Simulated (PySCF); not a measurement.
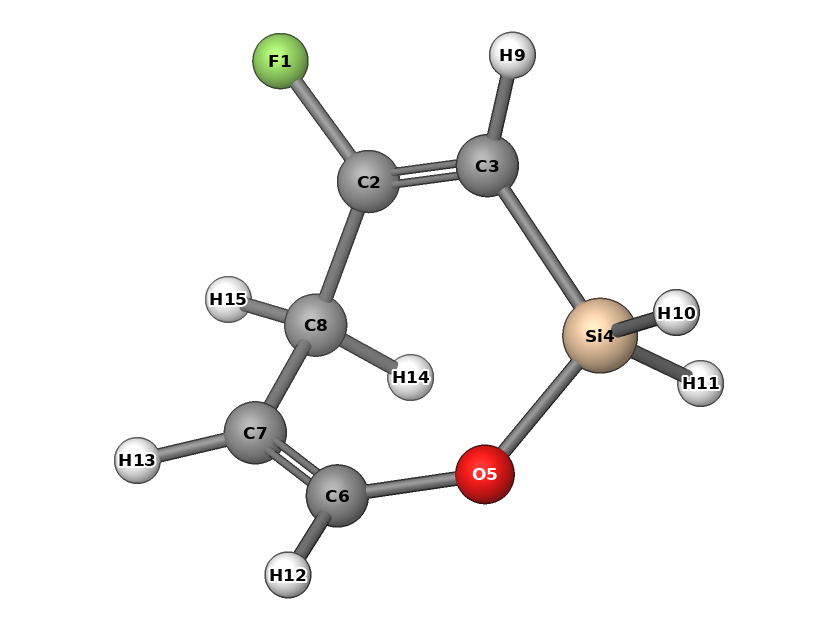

The computed structure is the end point of a GFN2-xTB optimisation. No frequency run is at hand to confirm it as a minimum. Properties computed with B3LYP/pcJ-1 indirect spin-spin coupling, non-relativistic, gas phase (PySCF 2.14.0). Isotopes: 13C, 19F, 1H, 17O, 29Si.

Give the spin–spin coupling constants of these pairs, with the number of bonds between them: F1/C2, F1/H14, F1/H9, Si4/C8.

```json
{"pair": "F1, C2", "bonds apart": "1", "J (Hz)": "−371.0"}
{"pair": "F1, H14", "bonds apart": "3", "J (Hz)": "17.2"}
{"pair": "F1, H9", "bonds apart": "3", "J (Hz)": "24.1"}
{"pair": "Si4, C8", "bonds apart": "3", "J (Hz)": "−1.4"}
```

Density functionals are unreliable for couplings to fluorine, so those rows may be far off.

The geometry is semi-empirical. Around Si such bond lengths and angles can be off by a tenth of an ångström or more and by several degrees, and values that hang on the shape move with them.

Cost: the B3LYP/pcJ-1 indirect spin-spin coupling run behind this (15 atoms in its input) needed 4.4 min (wall time) on one thread of Intel Xeon at 2.5 GHz, with a peak memory of 1.2 GiB. The host was shared with other jobs.
